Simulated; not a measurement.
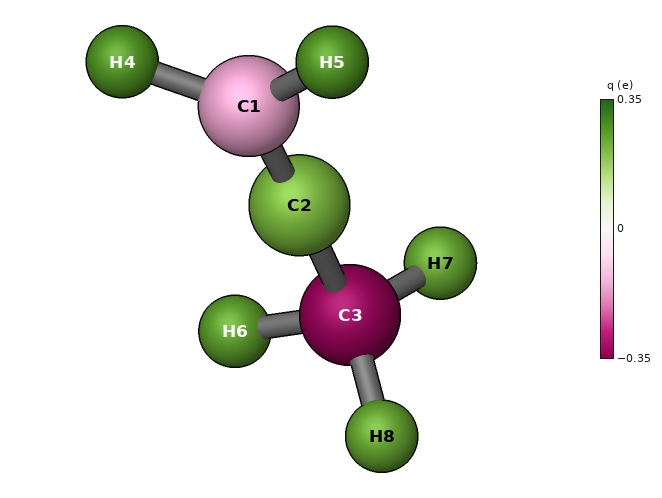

Atoms are coloured by their Mulliken charges. The species has charge +1 and is a spin singlet. The geometry was computed by an optimisation with PBE0-D4/def2-TZVP. No frequency run is at hand to confirm it as a minimum. Level of theory: RKS PBE0-D4/def2-TZVP.

List the Mulliken charges.

```tsv
atom	value (e)
C1	−0.16
C2	0.21
C3	−0.33
H4	0.27
H5	0.27
H6	0.26
H7	0.24
H8	0.24
```

Mulliken values depend strongly on the basis set and can even reverse the polarity of a bond.

The PBE0-D4/def2-TZVP run behind this (8 atoms in its input) took 11 s on 2 threads of Arm Neoverse V2. The host was shared, so the time is rough. The program was a development build.
